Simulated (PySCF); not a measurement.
## HfH₂O₂: frequency calculation

System: HfH₂O₂.
Method: RKS-based B3LYP, Hf def2-SVP with ECP60, O def2-SVP, H def2-SVP; non-relativistic Hamiltonian with a scalar-relativistic core potential; density fitting (PySCF 2.14.0).

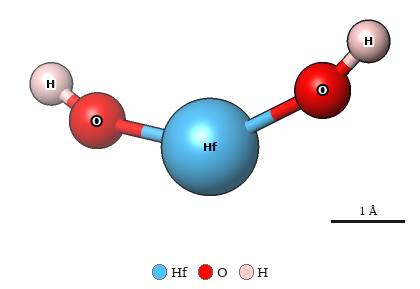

The input geometry (ball-and-stick view, seen at a tilt). Sticks mark near contacts. Bond lengths as drawn: Hf–O 1.92 Å and H–O 0.96 Å.

Summary

| quantity | value |
| --- | --- |
| outcome | converged |
| total energy | −199.626429 hartree |
| HOMO | −4.77 eV |
| LUMO | −1.96 eV |
| zero-point energy | 0.025531 hartree |
| dipole moment | 1.90 D |
| wavenumbers, lowest and highest | 102 and 3956 cm⁻¹ |
| hardware | 2 threads of Arm Neoverse N1, 24 GiB of memory available, shared host |
| wall time | 53 s (CPU time 95 s) |
| peak memory | 0.98 GiB |

Input file
```python
from pyscf import gto, scf, dft
mol = gto.M(atom='''
Hf     0.000000     0.000000     0.087233
O     -1.830547     0.000000    -0.492330
O      1.830547     0.000000    -0.492330
H     -2.578002     0.000000    -1.094261
H      2.578002     0.000000    -1.094261''',
    basis={'Hf': 'def2-SVP', 'O': 'def2-SVP', 'H': 'def2-SVP'},
    ecp={'Hf': 'def2-SVP'},
    charge=0, spin=0)
mf = dft.RKS(mol, xc='B3LYP')
mf.grids.atom_grid = (75, 302)
aux = {'Hf': 'def2-universal-JKFIT', 'O': 'def2-universal-JKFIT', 'H': 'def2-universal-JKFIT'}
mf = mf.density_fit(auxbasis=aux)
mf.conv_tol = 1e-09
mf.diis_space = 10
mf.max_cycle = 60
mf.verbose = 4
mf.kernel()
```

The script is an equivalent of the set-up of the self-consistent field. The run itself was carried out by a driver, which started from the orbitals of the step before it where there was one and computed the further properties.

Command:
```bash
OMP_NUM_THREADS=2 python axn.py task.json out
```

What the program printed
```
init E= -199.62642944743
  HOMO = -0.175312074910064  LUMO = -0.0719305774037168  gap/eV = 2.81315
cycle= 1 E= -199.62642944743  delta_E= 4.55e-13  |g|= 1.35e-06  |ddm|= 3.23e-06
  HOMO = -0.175311827145066  LUMO = -0.0719302200233251  gap/eV = 2.81316
Extra cycle  E= -199.62642944743  delta_E= 1.14e-13  |g|= 2.79e-06  |ddm|= 4.44e-06
converged SCF energy = -199.62642944743
```

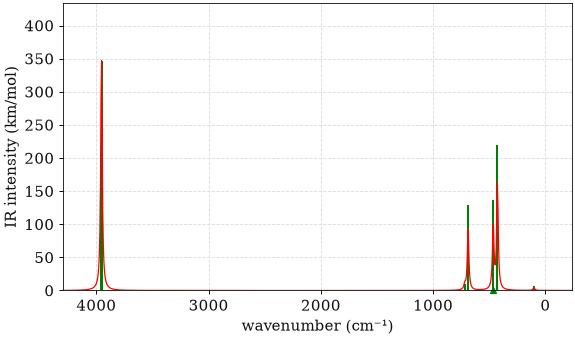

Harmonic infrared spectrum, unscaled: sticks (degenerate modes added up, dark ones marked on the axis) with a Lorentzian envelope of 16 cm⁻¹ full width, scaled to the tallest stick. 9 modes from 102 to 3956 cm⁻¹, none imaginary. The strongest line is at 3954 cm⁻¹ (347 km/mol). All modes, in cm⁻¹ (km/mol): 102 (6.4), 427 (157), 428 (63), 465 (136), 468 (0.0), 689 (129), 718 (10.5), 3954 (347), 3956 (146).
